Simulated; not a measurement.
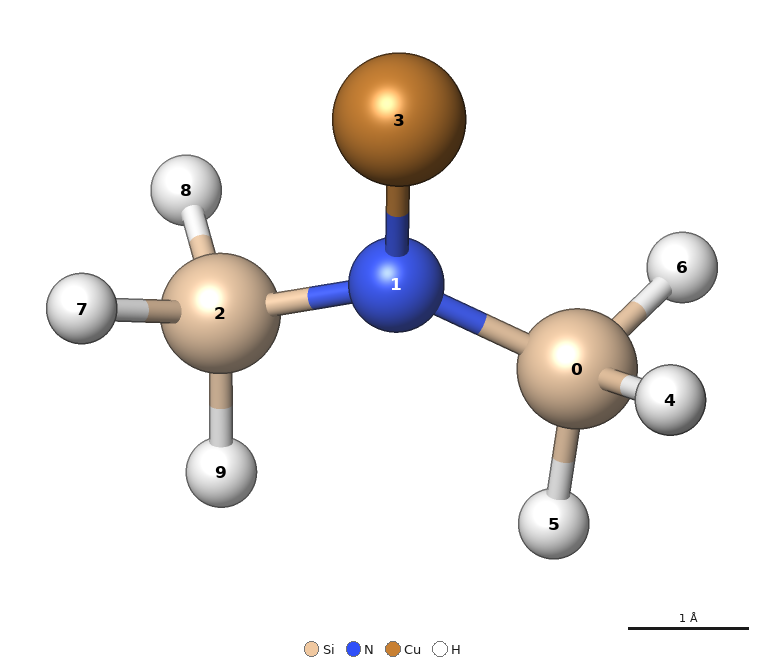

The structure as it stands in the input. Atoms are numbered from 0, in the order of the input.

Input:

```yaml
crystal:
  periodic: [false, false, false]
  atoms:
    - {symbol: Si, position_ang: [-0.280175, 1.309821, -0.751951]}
    - {symbol: N, position_ang: [-0.208553, -0.361170, -0.397954]}
    - {symbol: Si, position_ang: [0.370112, -1.087607, 1.037347]}
    - {symbol: Cu, position_ang: [-0.501521, -1.494037, -1.809403]}
    - {symbol: H, position_ang: [-1.476340, 1.632719, -1.585806]}
    - {symbol: H, position_ang: [-0.361555, 2.097424, 0.512978]}
    - {symbol: H, position_ang: [0.898429, 1.820830, -1.517289]}
    - {symbol: H, position_ang: [-0.403699, -2.321984, 1.365859]}
    - {symbol: H, position_ang: [1.802367, -1.511976, 0.969993]}
    - {symbol: H, position_ang: [0.244135, -0.135121, 2.179228]}
basis:
  gaussian: {orbitals: def2-SVP}
hamiltonian: {xc: {name: revPBE}, dispersion: d4}
md: {timestep: 0.5 fs, n_steps: 50, ensemble: nve, temperature: 1000, initial_velocities: maxwell_boltzmann, seed: 741}
```

Command:

```sh
dft run in.yaml --threads 4 --pin off --events-out ev --progress --plain --max-ram 10444MiB
```

Result (its end):

```
mean field -61964.31102926 eV, -2277.1464294068 hartree, gradient 1.4e-5 eV, S^2 0.000000; 0 other end points of the search recorded, 0 dependent functions left out
the calculation of the forces begins
reference -61964.31109819 eV, -2277.1464319400 hartree; 35, 35 occupied and 76, 76 virtual orbitals, 1296 factors
1296 factors; their error is unknown
mean field -61964.31102926 eV, -2277.1464294068 hartree, gradient 2.3e-5 eV, S^2 0.000000; 1 other end points of the search recorded, 0 dependent functions left out
the calculation of the forces begins
reference -61964.31109819 eV, -2277.1464319400 hartree; 35, 35 occupied and 76, 76 virtual orbitals, 1296 factors
md step    50: t =    25.00 fs  T =   590.1 K  F+E_penalty+E_count = -61965.04388268 eV  E_kin = 0.610195 eV  conserved = -61964.43368817 eV  (30 SCF iters, 3 dispersion substeps)
Total energy: -61965.04395161 eV, -2277.1733638063 hartree
Atom 0 at    -0.221336     1.320889    -0.744904 Å, force     0.344964    -0.084669     0.176457 eV/Å
Atom 1 at    -0.654828    -0.408557    -0.278384 Å, force     1.134802     0.734613    -0.677791 eV/Å
Atom 2 at     0.434581    -1.060530     0.990090 Å, force     0.149372    -0.549982     1.077645 eV/Å
Atom 3 at    -0.480804    -1.505449    -1.819700 Å, force    -0.111337     0.409123     0.586552 eV/Å
Atom 4 at    -0.847083     1.883899    -2.024025 Å, force    -0.279708    -0.471851     0.373363 eV/Å
Atom 5 at    -0.539590     2.220382     0.436639 Å, force    -0.241720    -0.181198    -0.138423 eV/Å
Atom 6 at     1.246346     1.736202    -1.018268 Å, force    -0.279794    -0.595005     0.133604 eV/Å
Atom 7 at    -0.038323    -2.384691     1.633288 Å, force     0.001187     0.209588    -0.767318 eV/Å
Atom 8 at     1.952780    -1.283796     0.688771 Å, force    -0.752127     0.223408    -0.103375 eV/Å
Atom 9 at     0.388908    -0.275035     2.316524 Å, force     0.034361     0.305973    -0.660713 eV/Å
Dipole moment:    -0.082437    -0.526687    -0.832948 e Å
```

The calculation finished and met its thresholds.

Timing: a run of the calculation behind this (10 atoms in its input) took 63 s on 4 threads of Arm Neoverse V2. The host was shared with other jobs. The program was a development build.
